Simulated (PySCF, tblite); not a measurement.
# acrylamide (C3H5NO): isotopologues and vibrational averages

Aim: rotational constants, zero-point energies and shieldings of isotopologues of acrylamide (C3H5NO) (`C=CC(N)=O`).

Computed with tblite 0.8.0 (tight binding) and PySCF 2.14.0 (DFT, with response routines of our own); each step states its level. Atoms count from 0 throughout.

### 1 The molecule as given

10 atoms, charge 0, multiplicity 1; geometry from: force field or distance geometry start.

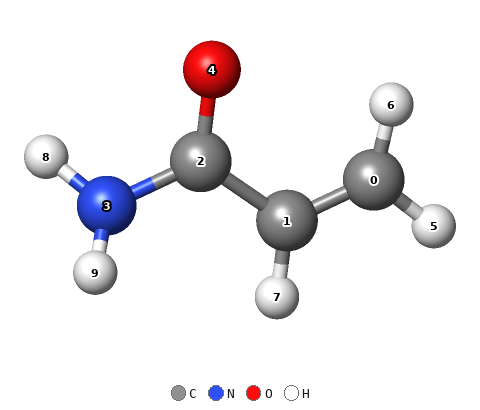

The starting geometry (carbon grey, nitrogen blue, oxygen red, hydrogen white), atoms numbered.

### 2 GFN2-xTB relaxation, lowest of a short conformer search

Job settings and geometry (Å):

```
{"job": {"xc": "GFN2-xTB", "basis": "xTB", "kind": "relax"}, "charge": 0, "multiplicity": 1}
C     -1.453900     0.896000     0.616700
C     -0.432100     0.649600    -0.147600
C      0.411300    -0.592900     0.110000
N      1.527100    -0.857600    -0.711500
O      0.063300    -1.440600     1.018200
H     -2.026000     1.814400     0.391500
H     -1.836900     0.264300     1.389600
H     -0.095700     1.360900    -0.864800
H      1.657100    -1.904300    -0.956700
H      2.221300    -0.171300    -0.935500
```

Command:

```bash
> OMP_NUM_THREADS=1 python ens_run.py task.json out
```

One launch serves the whole session.

Output:

```text
step      E/eV     max force
  0    -432.45149    4.805
  1    -432.76450    3.553
  2    -432.89646    1.020
  3    -432.94562    0.772
  4    -432.99882    0.820
  5    -433.04184    0.764
  6    -433.09575    0.783
  7    -433.12110    0.458
  8    -433.14404    0.485
  9    -433.16425    0.478
 10    -433.18084    0.397
 11    -433.19930    0.333
 12    -433.21361    0.318
 13    -433.22529    0.380
 14    -433.23648    0.428
 15    -433.24973    0.378
 16    -433.26214    0.288
 17    -433.27021    0.249
 18    -433.27576    0.236
 19    -433.28303    0.204
 20    -433.28824    0.176
 21    -433.29093    0.174
 22    -433.29161    0.313
 23    -433.29314    0.116
 24    -433.29426    0.084
 25    -433.29586    0.102
 26    -433.29674    0.076
 27    -433.29728    0.066
 28    -433.29763    0.053
 29    -433.29786    0.029
 30    -433.29792    0.018
 31    -433.29796    0.019
 32    -433.29799    0.016
 33    -433.29801    0.014
 34    -433.29803    0.013
 35    -433.29806    0.015
 36    -433.29808    0.015
 37    -433.29810    0.013
 38    -433.29811    0.009
 39    -433.29812    0.007
 40    -433.29812    0.008
 41    -433.29813    0.008
 42    -433.29813    0.007
 43    -433.29814    0.007
 44    -433.29815    0.009
 45    -433.29816    0.011
 46    -433.29817    0.015
 47    -433.29818    0.014
 48    -433.29820    0.010
 49    -433.29821    0.007
 50    -433.29822    0.007
 51    -433.29822    0.009
 52    -433.29823    0.009
 53    -433.29824    0.009
 54    -433.29824    0.009
 55    -433.29826    0.010
 56    -433.29827    0.014
 57    -433.29829    0.016
 58    -433.29832    0.016
 59    -433.29834    0.014
 60    -433.29836    0.011
 61    -433.29838    0.011
 62    -433.29839    0.010
 63    -433.29840    0.008
 64    -433.29840    0.005
 65    -433.29841    0.003
```

Relaxing gained 0.847 eV and moved the atoms by 0.27 Å on average (rms).

### 3 Tight optimisation and Hessian

Job settings and geometry (Å):

```
{"job": {"xc": "B3LYP", "basis": "pcSseg-1", "grid": 2, "temperatures": [300, 350], "kind": "geom"}, "charge": 0, "multiplicity": 1}
C     -1.431922     0.931670     0.591125
C     -0.336873     0.625062    -0.086955
C      0.339253    -0.683824     0.104315
N      1.449571    -0.852211    -0.659983
O     -0.048769    -1.540913     0.869219
H     -1.944650     1.871316     0.475688
H     -1.841337     0.222848     1.292408
H      0.105593     1.307379    -0.799594
H      1.962425    -1.714410    -0.583129
H      1.782238    -0.148299    -1.293206
```

Output:

```text
step   0  E = -6728.8468914 eV  max force = 0.49326
step   1  E = -6728.8650356 eV  max force = 0.05048
step   2  E = -6728.8651358 eV  max force = 0.00533
step   3  E = -6728.8651375 eV  max force = 0.00066
step   4  E = -6728.8651375 eV  max force = 0.00066
step   5  E = -6728.8651378 eV  max force = 0.00011
harmonic wavenumbers (cm-1): 114.5 173.2 277.1 468.7 470.8 618.9 619.5 811.5 822.5 999.9 1015.0 1033.4 1109.8 1284.4 1352.5 1431.9 1600.8 1688.6 1770.2 3131.3 3142.5 3228.6 3564.0 3696.3
```

Run time: 6.7 min. Hardware: 1 thread of Arm Neoverse V1, shared host; peak memory 0.6 GiB.

### 4 Displacements along the modes, parent

Job settings and geometry (Å):

```
{"job": {"xc": "B3LYP", "basis": "pcSseg-1", "grid": 2, "temperatures": [300, 350], "kind": "vib", "mass_numbers": [12, 12, 12, 14, 16, 1, 1, 1, 1, 1]}, "charge": 0, "multiplicity": 1}
C     -1.439807     0.932728     0.596209
C     -0.339731     0.629477    -0.086129
C      0.345740    -0.689119     0.102825
N      1.463614    -0.860833    -0.665249
O     -0.052950    -1.545188     0.875500
H     -1.947382     1.885410     0.469301
H     -1.852048     0.215830     1.303403
H      0.086258     1.336236    -0.798334
H      1.973142    -1.729933    -0.583350
H      1.798695    -0.155990    -1.304287
```

Output:

```text
mode    cm-1    km/mol   phi_rrr   E(+)/cm-1  E(-)/cm-1
  1    114.54    41.91       6.3      33.98      33.57
  2    173.24   169.75      22.1     153.66     152.19
  3    277.12     7.37      46.7      52.02      48.82
  4    468.67     4.91      28.0      85.57      83.77
  5    470.80    11.72      -1.1      88.37      88.40
  6    618.90     5.67     -34.4     113.19     115.70
  7    619.51     8.72      20.0     112.54     111.12
  8    811.48     6.31    -126.6     141.75     151.09
  9    822.49    26.91      -0.7     148.15     148.19
 10    999.89     7.39       1.3     181.55     181.47
 11   1015.03    44.96       1.3     184.22     184.12
 12   1033.38     4.17     -35.5     185.20     187.72
 13   1109.78     1.99      54.6     201.86     198.06
 14   1284.42    93.24      98.0     234.96     227.94
 15   1352.51    42.04     -14.1     243.09     244.03
 16   1431.94    83.05     -68.1     255.58     260.37
 17   1600.81   134.49    -142.5     283.47     293.66
 18   1688.64    41.98     316.7     315.78     292.97
 19   1770.17   251.11     387.1     333.16     305.30
 20   3131.28     5.42      51.0     567.31     563.58
 21   3142.53    11.17   -1226.0     523.90     612.03
 22   3228.65     1.12     170.1     590.07     577.97
 23   3563.95    56.64   -1614.4     586.95     702.99
 24   3696.33    49.04     346.5     681.59     656.62
```

It took 7.3 min on 1 thread of Arm Neoverse V1, shared host; peak memory 0.59 GiB.

### 5 Displacements along the modes, 2H at atom 7

The job, as its differences from that of step 4:

```diff
@@ -1,2 +1,2 @@
-{"job": {"xc": "B3LYP", "basis": "pcSseg-1", "grid": 2, "temperatures": [300, 350], "kind": "vib", "mass_numbers": [12, 12, 12, 14, 16, 1, 1, 1, 1, 1]}, "charge": 0, "multiplicity": 1}
+{"job": {"xc": "B3LYP", "basis": "pcSseg-1", "grid": 2, "temperatures": [300, 350], "kind": "vib", "mass_numbers": [12, 12, 12, 14, 16, 1, 1, 2, 1, 1]}, "charge": 0, "multiplicity": 1}
 C     -1.439807     0.932728     0.596209
```

Output:

```text
mode    cm-1    km/mol   phi_rrr   E(+)/cm-1  E(-)/cm-1
  1    106.80    36.01       5.0      29.16      28.84
  2    172.54   176.04     -23.4     159.89     161.46
  3    274.88     7.32      44.8      51.54      48.47
  4    445.94    12.42       0.5      83.15      83.08
  5    463.43     4.40      28.6      84.62      82.79
  6    613.10     4.82      15.5     115.67     114.53
  7    614.35     9.29      -7.8     110.48     111.03
  8    794.49     6.28    -123.6     138.77     147.88
  9    806.61    34.22       0.5     145.34     145.30
 10    872.33     0.48      -0.4     157.96     157.97
 11    881.34     4.73      34.7     160.55     157.97
 12   1003.78    33.12      -2.7     182.49     182.68
 13   1084.42     0.83      97.1     199.30     192.39
 14   1167.53     8.61      41.4     211.79     208.93
 15   1329.72   129.00    -123.3     235.02     243.96
 16   1416.98    80.80     -70.4     252.75     257.74
 17   1600.61   133.94    -142.3     283.43     293.62
 18   1673.73    26.32    -323.6     290.06     313.35
 19   1764.87   269.68    -439.1     302.56     334.17
 20   2322.03     5.61   -1205.7     377.60     464.16
 21   3136.12     3.82    1311.0     614.14     519.87
 22   3227.79     0.86    -148.6     578.64     589.21
 23   3563.94    56.75    1614.5     702.99     586.95
 24   3696.32    49.12     346.3     681.58     656.63
```

It took 7.2 min on 1 thread of Arm Neoverse V1, shared host; peak memory 0.53 GiB.

### 6 Vibrational averages by isotopologue

Job settings and geometry (Å):

```
{"job": {"xc": "B3LYP", "basis": "pcSseg-1", "grid": 2, "temperatures": [300, 350], "kind": "iso"}, "charge": 0, "multiplicity": 1}
C     -1.439807     0.932728     0.596209
C     -0.339731     0.629477    -0.086129
C      0.345740    -0.689119     0.102825
N      1.463614    -0.860833    -0.665249
O     -0.052950    -1.545188     0.875500
H     -1.947382     1.885410     0.469301
H     -1.852048     0.215830     1.303403
H      0.086258     1.336236    -0.798334
H      1.973142    -1.729933    -0.583350
H      1.798695    -0.155990    -1.304287
```

Output:

```text
parent
  Be/MHz 10707.63 4208.882 3021.293
  B0/MHz 10649.352 4168.521 2998.917
  ZPE/cm-1 17213.0
  <sigma>(0 K)/ppm 37.200 39.446 8.507 136.851 -91.581 25.179 24.284 25.172 26.696 26.568
2H at atom 7
  Be/MHz 10062.91 4184.544 2955.524
  B0/MHz 10009.11 4144.039 2933.875
  ZPE/cm-1 16516.8
  <sigma>(0 K)/ppm 37.350 39.854 8.537 136.888 -91.441 25.181 24.292 25.259 26.695 26.569
```

Rotational constants (MHz) at equilibrium and in the ground state:

```csv
isotopologue,Be,B0,zero-point change (cm⁻¹)
parent,"10707.6, 4208.9, 3021.3","10649.4, 4168.5, 2998.9",0.0
2H at atom 7,"10062.9, 4184.5, 2955.5","10009.1, 4144.0, 2933.9",-696.2
```

Shieldings of the first species (ppm): at equilibrium, the vibrational parts at 0 K, and the averages:

```csv
atom,equilibrium,anharmonic,harmonic,0 K,300 K,350 K
C0,42.24,0.17,-5.21,37.20,36.80,36.67
C1,44.34,-0.38,-4.51,39.45,38.41,38.12
C2,13.53,-1.78,-3.25,8.51,3.26,1.99
N3,145.63,2.36,-11.14,136.85,134.27,133.62
O4,-62.09,-7.94,-21.55,-91.58,-123.24,-131.09
H5,25.68,-0.03,-0.46,25.18,25.16,25.15
H6,24.78,0.05,-0.54,24.28,24.30,24.30
H7,25.73,-0.01,-0.55,25.17,25.02,24.98
H8,27.13,0.33,-0.76,26.70,26.95,27.01
H9,26.90,0.59,-0.92,26.57,26.85,26.92
```

Isotope effects on the shieldings at 0 K (ppb; positive means more shielded):

| atom | 2H at atom 7 |
| --- | --- |
| C0 | 150 |
| C1 | 408 |
| C2 | 31 |
| N3 | 37 |
| O4 | 140 |
| H5 | 2 |
| H6 | 8 |
| H7 | 87 |
| H8 | -1 |
| H9 | 0 |

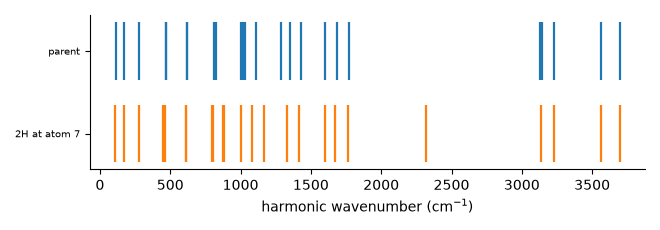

Harmonic wavenumbers of each isotopologue.

### 7 Displacements along the modes

The job, as its differences from that of step 5:

```diff
@@ -1,2 +1,2 @@
-{"job": {"xc": "B3LYP", "basis": "pcSseg-1", "grid": 2, "temperatures": [300, 350], "kind": "vib", "mass_numbers": [12, 12, 12, 14, 16, 1, 1, 2, 1, 1]}, "charge": 0, "multiplicity": 1}
+{"job": {"xc": "B3LYP", "basis": "pcSseg-1", "grid": 2, "temperatures": [300, 350], "delta": 3.0, "kind": "vib", "mass_numbers": [12, 12, 12, 14, 16, 1, 1, 1, 1, 1]}, "charge": 0, "multiplicity": 1}
 C     -1.439807     0.932728     0.596209
```

Output:

```text
mode    cm-1    km/mol   phi_rrr   E(+)/cm-1  E(-)/cm-1
  1    114.54    33.57       2.9    6767.46    6733.44
  2    173.24    67.46       0.9   23713.36   23672.52
  3    277.12     7.81      51.5    1786.21    1343.17
  4    468.67     4.95      29.1    2417.39    2163.79
  5    470.80    11.04      -1.9    3971.81    3989.45
  6    618.90     5.36     -28.3    4118.17    4398.05
  7    619.51     8.70      19.4    3049.48    2872.96
  8    811.48     6.13    -130.2    3280.15    4438.99
  9    822.49    26.22      -0.3    3757.08    3760.93
 10    999.89     8.08       0.4    5229.83    5224.68
 11   1015.03    45.80       0.0    5268.95    5266.56
 12   1033.38     4.32     -33.3    4748.82    5054.97
 13   1109.78     1.98      52.9    5341.22    4861.28
 14   1284.42    92.06      91.8    6324.16    5480.35
 15   1352.51    40.07     -14.1    6086.63    6212.82
 16   1431.94    87.22     -63.3    6251.58    6834.49
 17   1600.81   148.57    -136.5    6762.93    8024.77
 18   1688.64    42.17     329.3    9325.51    6408.90
 19   1770.17   251.07     414.7   10194.47    6565.76
 20   3131.28     4.94      34.8   15500.13   15122.73
 21   3142.53    11.27   -1357.5    9848.62   21550.11
 22   3228.65     0.81     203.6   17292.09   15594.04
 23   3563.95    50.88   -1808.2   10555.22   26084.65
 24   3696.33    47.62     419.5   20862.06   17370.15
```

Wall time 7.5 min (1 thread of Arm Neoverse V1, shared host); peak memory 0.6 GiB.

This input is unsound on purpose: displacement step far too large, higher-order terms enter.

### 8 Displacements along the modes

The job, as its differences from that of step 7:

```diff
@@ -1,2 +1,2 @@
-{"job": {"xc": "B3LYP", "basis": "pcSseg-1", "grid": 2, "temperatures": [300, 350], "delta": 3.0, "kind": "vib", "mass_numbers": [12, 12, 12, 14, 16, 1, 1, 1, 1, 1]}, "charge": 0, "multiplicity": 1}
+{"job": {"xc": "B3LYP", "basis": "pcSseg-1", "grid": 2, "temperatures": [300, 350], "delta": 3.0, "kind": "vib", "mass_numbers": [12, 12, 12, 14, 16, 1, 1, 2, 1, 1]}, "charge": 0, "multiplicity": 1}
 C     -1.439807     0.932728     0.596209
```

Output:

```text
mode    cm-1    km/mol   phi_rrr   E(+)/cm-1  E(-)/cm-1
  1    106.80    29.87       2.5    5275.43    5246.54
  2    172.54    68.47      -0.8   24662.94   24704.46
  3    274.88     7.75      49.3    1758.22    1333.96
  4    445.94    11.83      -0.4    3482.61    3486.11
  5    463.43     4.43      30.0    2380.84    2120.25
  6    613.10     4.41      12.6    4960.75    4832.27
  7    614.35     9.34      -8.3    2821.53    2894.69
  8    794.49     6.42    -127.6    3196.10    4330.32
  9    806.61    33.19       0.1    3694.75    3692.99
 10    872.33     0.59      -0.2    4413.42    4416.21
 11    881.34     4.88      34.8    4437.39    4133.24
 12   1003.78    33.48      -0.7    5423.35    5432.78
 13   1084.42     0.85      90.9    5638.82    4805.73
 14   1167.53     8.89      39.7    5542.57    5178.45
 15   1329.72   127.89    -122.5    5518.18    6624.03
 16   1416.98    86.91     -64.4    6156.18    6752.98
 17   1600.61   147.89    -136.4    6761.96    8022.83
 18   1673.73    26.06    -336.9    6319.43    9301.22
 19   1764.87   269.86    -471.7    6351.99   10474.79
 20   2322.03     6.32   -1415.3    6500.63   18401.42
 21   3136.12     3.68    1450.6   22056.19    9550.73
 22   3227.79     0.64    -178.6   15734.69   17221.87
 23   3563.94    50.97    1808.3   26085.22   10554.75
 24   3696.32    47.70     419.3   20861.12   17371.02
```

Run time: 7.5 min. Hardware: 1 thread of Arm Neoverse V1, shared host; peak memory 0.6 GiB.

This input is unsound on purpose: displacement step far too large, higher-order terms enter.

### 9 Vibrational averages by isotopologue, second settings

The job, as its differences from that of step 6:

```diff
@@ -1,2 +1,2 @@
-{"job": {"xc": "B3LYP", "basis": "pcSseg-1", "grid": 2, "temperatures": [300, 350], "kind": "iso"}, "charge": 0, "multiplicity": 1}
+{"job": {"xc": "B3LYP", "basis": "pcSseg-1", "grid": 2, "temperatures": [300, 350], "delta": 3.0, "kind": "iso"}, "charge": 0, "multiplicity": 1}
 C     -1.439807     0.932728     0.596209
```

Output:

```text
parent
  Be/MHz 10707.63 4208.882 3021.293
  B0/MHz 10625.563 4167.176 2996.333
  ZPE/cm-1 17213.0
  <sigma>(0 K)/ppm 36.801 39.251 9.661 131.024 -84.280 25.129 24.232 25.132 26.285 26.102
2H at atom 7
  Be/MHz 10062.91 4184.544 2955.524
  B0/MHz 9984.285 4143.235 2931.336
  ZPE/cm-1 16516.8
  <sigma>(0 K)/ppm 36.886 39.765 9.713 130.861 -83.895 25.120 24.227 25.221 26.274 26.099
```

Wall time 15 min (1 thread of Arm Neoverse V1, shared host); peak memory 0.6 GiB. This counts the runs that the step sums up.

These settings are unsound on purpose: displacement step far too large, higher-order terms enter. The values are not to be used.

Rotational constants (MHz) at equilibrium and in the ground state:

```
isotopologue                       Be                       B0  zero-point change (cm⁻¹)
      parent  10707.6, 4208.9, 3021.3  10625.6, 4167.2, 2996.3                       0.0
2H at atom 7  10062.9, 4184.5, 2955.5   9984.3, 4143.2, 2931.3                    -696.2
```

Shieldings of the first species (ppm): at equilibrium, the vibrational parts at 0 K, and the averages:

| atom | equilibrium | anharmonic | harmonic | 0 K | 300 K | 350 K |
| --- | --- | --- | --- | --- | --- | --- |
| C0 | 42.24 | -0.30 | -5.14 | 36.80 | 36.06 | 35.85 |
| C1 | 44.34 | -0.65 | -4.44 | 39.25 | 37.60 | 37.18 |
| C2 | 13.53 | -1.36 | -2.51 | 9.66 | 6.34 | 5.53 |
| N3 | 145.63 | -1.76 | -12.84 | 131.02 | 120.74 | 118.21 |
| O4 | -62.09 | -5.02 | -17.16 | -84.28 | -104.52 | -109.58 |
| H5 | 25.68 | -0.10 | -0.45 | 25.13 | 25.10 | 25.09 |
| H6 | 24.78 | -0.03 | -0.52 | 24.23 | 24.22 | 24.21 |
| H7 | 25.73 | -0.09 | -0.51 | 25.13 | 24.96 | 24.92 |
| H8 | 27.13 | -0.02 | -0.82 | 26.29 | 26.04 | 25.97 |
| H9 | 26.90 | -0.14 | -0.66 | 26.10 | 25.74 | 25.65 |

Isotope effects on the shieldings at 0 K (ppb; positive means more shielded):

```csv
atom,2H at atom 7
C0,85
C1,514
C2,52
N3,-163
O4,384
H5,-9
H6,-6
H7,88
H8,-12
H9,-3
```

### 10 Results

```
                  quantity                        value
               point group                           Cs
   B0 of the first species  10649.4, 4168.5, 2998.9 MHz
         zero-point energy                   17213 cm⁻¹
zero-point change of σ(O4)                   -29.49 ppm
```

In words: Zero-point motion changes the shielding of O4 most, by -29.49 ppm. The largest secondary isotope effect is 408 ppb on C1, 1 bond from the change (2H at atom 7). The job flags a low mode; perturbation theory is less sure for low modes. Internal rotors are held in one well.
